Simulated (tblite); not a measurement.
**C5H7N: molecular dynamics**

C5H7N (1-methylpyrrole), computed with GFN2-xTB Langevin dynamics, gas phase (tblite 0.8.0).

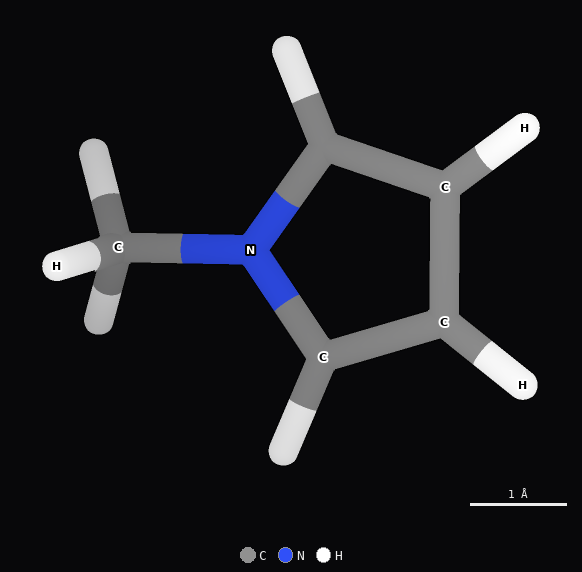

The starting structure (stick view, seen at a tilt). Bond lengths as drawn: C–C 1.37 to 1.41 Å, C–H 1.07 to 1.09 Å and C–N 1.36 to 1.43 Å.

The input
```
{"job": {"dt": 1.5, "steps": 8000, "equilibration": 400, "friction": 0.005, "h_mass": 4.0, "temperature": 200, "xc": "GFN2-xTB", "basis": "xTB", "kind": "md"}, "charge": 0, "multiplicity": 1}
C     -1.851885    -0.199884    -0.077909
N     -0.426169    -0.046255    -0.041934
C      0.470445    -1.049781     0.143478
C      1.729968    -0.515088     0.157806
C      1.588968     0.873761    -0.021969
C      0.249361     1.127722    -0.138592
H     -2.300613     0.657497    -0.578471
H     -2.266711    -0.269833     0.932780
H     -2.118072    -1.106118    -0.623789
H      0.148576    -2.067823     0.246975
H      2.648575    -1.054350     0.280853
H      2.379263     1.597107    -0.063042
H     -0.269259     2.054989    -0.287099
```

The first line tells a small driver script what to run in tblite; the rest is the geometry in Å.

Run on 1 CPU thread, shared host.

Launched with:
```bash
OMP_NUM_THREADS=1 python <driver script> task.json out
```

Output
```
t/fs     T/K   E - E0/eV
     0.0    217.0     0.0000
   525.0    194.1     0.2433
  1050.0    187.3     0.1793
  1575.0    147.2     0.1926
  2100.0    253.7     0.3261
  2625.0    224.3     0.2738
  3150.0    175.1     0.2440
  3675.0    140.5     0.2639
  4200.0    108.5     0.3234
  4725.0    154.8     0.3023
  5250.0    234.8     0.4074
  5775.0    179.4     0.2218
  6300.0    176.4     0.2680
  6825.0    135.5     0.3820
  7350.0    192.2     0.1489
  7875.0    121.2     0.2405
  8400.0    200.3     0.3488
  8925.0    188.1     0.3289
  9450.0    195.7     0.2634
  9975.0    186.2     0.3343
 10500.0    156.7     0.2709
 11025.0    201.0     0.3102
 11550.0    171.3     0.2469
 12075.0    209.5     0.1828
 12600.0    190.0     0.2927
```

Trajectory as extended XYZ (Å, eV, eV/Å), 8 of the 25 frames kept, from step=0 to step=8400
```
13
Properties=species:S:1:pos:R:3:forces:R:3 step=0 time_fs=0.0 energy=-467.71766 temperature=217.0
C    -1.8519   -0.1999   -0.0779    0.0000  -0.0010   0.0000
N    -0.4262   -0.0463   -0.0419    0.0010   0.0000  -0.0020
C     0.4704   -1.0498    0.1435    0.0000  -0.0010  -0.0010
C     1.7300   -0.5151    0.1578   -0.0020   0.0010   0.0030
C     1.5890    0.8738   -0.0220    0.0010   0.0000   0.0010
C     0.2494    1.1277   -0.1386    0.0010   0.0000   0.0000
H    -2.3006    0.6575   -0.5785    0.0000   0.0000   0.0000
H    -2.2667   -0.2698    0.9328    0.0010   0.0000   0.0010
H    -2.1181   -1.1061   -0.6238    0.0000  -0.0020   0.0000
H     0.1486   -2.0678    0.2470   -0.0020   0.0000  -0.0010
H     2.6486   -1.0544    0.2809   -0.0020   0.0010  -0.0010
H     2.3793    1.5971   -0.0630    0.0020   0.0000   0.0000
H    -0.2693    2.0550   -0.2871    0.0000   0.0010   0.0000
13
Properties=species:S:1:pos:R:3:forces:R:3 step=1050 time_fs=1575.0 energy=-467.52505 temperature=147.2
C    -1.4435   -1.5191   -0.1643    0.2200   1.2980  -0.0420
N    -0.5128   -0.5993    0.4601   -1.3230  -0.2520  -0.5420
C     0.7863   -0.8108    0.6460    0.9940   0.7890   0.7470
C     1.2864    0.2931    1.2958    2.4760  -0.4960  -0.1400
C     0.2632    1.2103    1.4475    0.6340   0.4460   0.6160
C    -0.8339    0.6355    0.9389   -1.1670  -0.9910  -0.4390
H    -0.9208   -2.3375   -0.5980    0.5150  -0.4680  -0.5620
H    -2.0389   -0.9745   -0.9078    0.1290  -0.2410   0.0080
H    -2.0949   -1.9239    0.5689   -0.8190  -0.3330   0.7870
H     1.3248   -1.6812    0.3909    0.0350  -0.6290  -0.3150
H     2.3629    0.4176    1.5509   -1.1550  -0.0370  -0.1420
H     0.3229    2.1457    1.9284    0.0460   0.6740   0.2530
H    -1.8428    0.9479    0.9846   -0.5850   0.2400  -0.2290
13
Properties=species:S:1:pos:R:3:forces:R:3 step=2450 time_fs=3675.0 energy=-467.45376 temperature=140.5
C     0.7627   -1.7712   -1.5461   -0.0830   1.7230  -0.7270
N    -0.2940   -0.8146   -1.2113    0.5960   1.0050   0.1110
C    -0.1045    0.5419   -1.0406    0.2630   0.4120  -0.7900
C    -1.2877    1.1128   -0.5781    1.4020   0.9380  -0.3700
C    -2.1751    0.0758   -0.3872   -1.0330  -1.4250  -0.0660
C    -1.5462   -1.0986   -0.7923   -0.4350   0.8290   0.3800
H     1.7191   -1.1790   -1.5596   -0.7980  -0.6960  -0.3170
H     0.5737   -2.2889   -2.5209    0.1870   0.4920   0.8020
H     0.8175   -2.4518   -0.7399    0.1580  -1.0570   0.6260
H     0.8149    1.0538   -1.4259   -1.0610  -0.7230   0.6300
H    -1.4644    2.1897   -0.4142    0.2150  -0.9720  -0.0560
H    -3.2137    0.1406   -0.0369    0.7610  -0.0430  -0.2100
H    -1.9154   -2.0909   -0.7779   -0.1710  -0.4850  -0.0140
13
Properties=species:S:1:pos:R:3:forces:R:3 step=3500 time_fs=5250.0 energy=-467.31025 temperature=234.8
C    -0.1610   -1.4558   -3.1113   -0.2040   0.9250   0.2520
N    -0.7068   -0.4991   -2.1352   -0.0880   0.3920  -2.1370
C    -0.7618    0.8515   -2.1347    0.5970   0.9680  -0.4290
C    -1.2110    1.3209   -0.9167    0.0200  -2.1700  -1.0200
C    -1.5395    0.1640   -0.1835    0.2500  -0.4550  -0.5750
C    -1.2904   -0.9283   -1.0346   -0.1680   0.6000   3.0130
H    -0.8051   -2.3456   -3.0415    0.4770   0.2080  -0.2990
H     0.8548   -1.6533   -2.7442   -0.1290  -0.3510  -0.3870
H    -0.0989   -1.0787   -4.1666   -0.2610  -0.1620   1.0770
H    -0.4445    1.4545   -2.9702    0.1230  -0.2410  -0.0150
H    -1.3762    2.3154   -0.6714   -0.0730   1.1800   0.4220
H    -1.8134    0.2163    0.8561   -0.3170  -0.4870  -0.2380
H    -1.3046   -1.9718   -0.8367   -0.2270  -0.4060   0.3350
13
Properties=species:S:1:pos:R:3:forces:R:3 step=4900 time_fs=7350.0 energy=-467.56879 temperature=192.2
C     0.6011    0.1844    1.0338    0.4950   0.0740   0.4980
N    -0.3758    1.2132    0.8315    0.0770  -0.1190  -0.5640
C    -0.2361    2.2535   -0.0277    0.9660   0.3140  -0.1710
C    -1.3761    3.0181   -0.0128    0.8380  -0.0420  -0.3570
C    -2.2460    2.3834    0.8550   -1.8640   0.1860   1.1380
C    -1.6325    1.2484    1.3180    0.0840   0.7630   0.1570
H     1.4661    0.5510    1.6476   -0.7260  -0.2190  -0.2610
H     1.0197   -0.1332    0.0839    0.0010  -0.1050  -0.2170
H     0.1412   -0.6825    1.5235    0.1420   0.2670  -0.0320
H     0.7358    2.4255   -0.4932   -0.5870  -0.0560   0.0390
H    -1.5320    3.9093   -0.5736   -0.0900   0.2340  -0.1020
H    -3.2272    2.7715    1.2266    1.0160  -0.5800  -0.6890
H    -1.9485    0.5792    2.0595   -0.3540  -0.7180   0.5600
13
Properties=species:S:1:pos:R:3:forces:R:3 step=5950 time_fs=8925.0 energy=-467.38881 temperature=188.1
C     0.5077   -2.0940    1.0934   -1.4610   0.6950  -0.3340
N    -0.6580   -1.2939    1.5043    1.0770   1.6380  -0.0280
C    -0.7580    0.0740    1.3292   -0.5990  -1.6170   0.5180
C    -1.9347    0.4883    1.8574   -1.5060   0.8760   0.0380
C    -2.6388   -0.6279    2.3698    1.8200  -0.4440  -0.3510
C    -1.7498   -1.6716    2.1928   -0.7620  -0.3150  -0.2940
H     0.3396   -3.0580    1.4918    0.1320  -1.1270   0.7240
H     1.4786   -1.7030    1.4164   -0.4570   0.1370  -0.1670
H     0.4300   -2.2426    0.0078    0.4560   0.4010   0.0450
H     0.0156    0.5662    0.8649    1.2110   1.0680  -0.8000
H    -2.4077    1.4749    1.8076    0.6550  -0.4000   0.0340
H    -3.5834   -0.6534    2.8562   -0.1670  -0.0040   0.0820
H    -1.8645   -2.7109    2.3039   -0.3990  -0.9100   0.5330
13
Properties=species:S:1:pos:R:3:forces:R:3 step=7350 time_fs=11025.0 energy=-467.40744 temperature=201.0
C    -0.9927   -4.7446    0.0093    0.4780  -0.2580   1.6600
N    -2.1209   -3.9836    0.4882    0.4180  -0.7870  -0.7020
C    -2.4903   -3.6920    1.7485    1.3430  -0.8360   1.3720
C    -3.5577   -2.8829    1.7117   -1.7680   1.7940  -0.6670
C    -3.8335   -2.5916    0.3556    1.2880  -1.9100  -0.7800
C    -2.9449   -3.3664   -0.3877   -0.4220   0.7520   0.7700
H    -0.1927   -4.0320   -0.1913    0.3330  -0.2400  -0.0420
H    -1.2010   -5.3214   -0.8589   -0.4930  -0.0960  -0.9410
H    -0.6584   -5.5232    0.7435   -0.1680   0.9070  -0.1620
H    -1.9238   -4.0326    2.6242   -0.3710   0.0080  -0.6620
H    -4.1934   -2.4059    2.4404    0.5310  -0.3680   0.4460
H    -4.6200   -2.0626   -0.0809   -0.8280   0.7250  -0.1550
H    -2.7434   -3.5334   -1.4265   -0.3400   0.3100  -0.1370
13
Properties=species:S:1:pos:R:3:forces:R:3 step=8400 time_fs=12600.0 energy=-467.42496 temperature=190.0
C    -2.4986   -4.0253   -0.6533    1.0240  -0.1770  -1.4550
N    -2.8914   -3.7648    0.6661   -0.8680   0.0010   0.4850
C    -3.7566   -4.4883    1.4268   -0.0920  -0.7020  -0.4140
C    -3.9627   -3.8311    2.5876   -0.4720   0.7270   1.2650
C    -3.2824   -2.5931    2.5360    0.0330   0.1340   0.0340
C    -2.6640   -2.5960    1.2926   -0.8850  -0.4130   2.1520
H    -3.1894   -3.6118   -1.3991   -0.4090  -0.4660   0.0750
H    -2.3085   -5.1069   -0.8088   -0.3300   0.5640  -0.0380
H    -1.5661   -3.4871   -0.9147   -0.0560  -0.3020   0.4780
H    -4.2604   -5.3977    1.1355    0.5220   0.0630  -0.2430
H    -4.5431   -4.1858    3.4280    0.0210   0.0780  -0.2450
H    -3.3175   -1.8132    3.3396    0.2640  -0.9260  -1.2130
H    -1.9803   -1.9239    0.9361    1.2480   1.4200  -0.8830
```

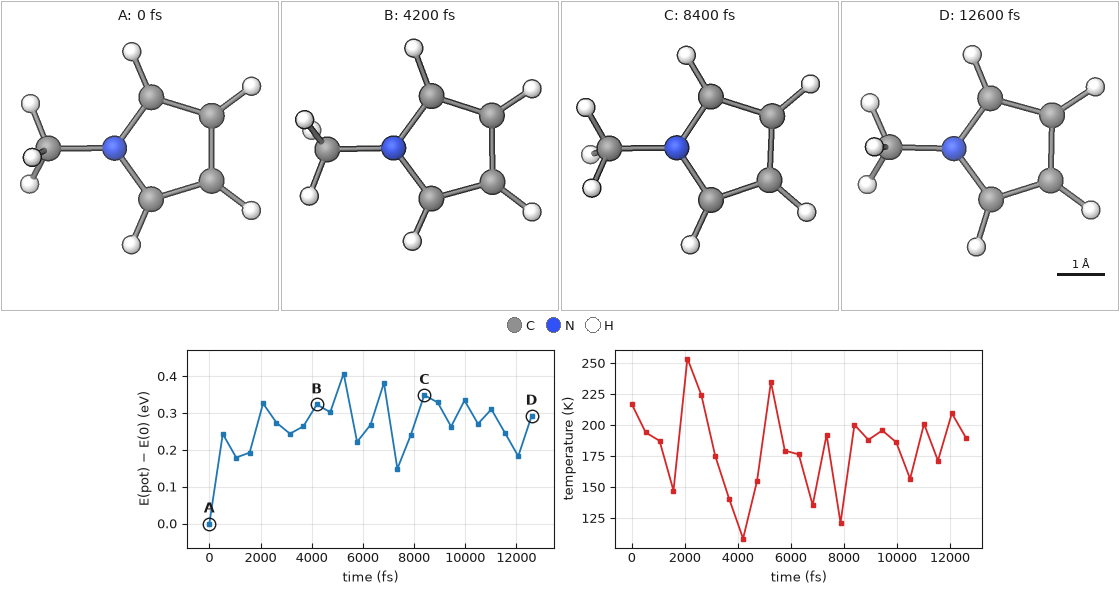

Frames of the molecular dynamics (ball-and-stick, seen on its broad side) above the curves, on which the letters mark them. The trajectory kept here has 25 frames over 12600 fs. The temperature starts at 217 K, ranges from 108 to 254 K and averages 179 K over the second half. The potential energy ends 0.293 eV above its first value. After an unweighted best fit of the last frame on the first, the root-mean-square displacement is 0.81 Å, and H9 has moved furthest (1.65 Å).

Results in brief

| quantity | value |
| --- | --- |
| outcome | finished |
| mean temperature over the second half | 179 K |
| trajectory | 25 frames kept, 12600 fs |
| wall time | 33 s |
| peak memory | 0.52 GiB |

Hardware: one thread of Arm Neoverse V1. The machine was shared with other jobs.
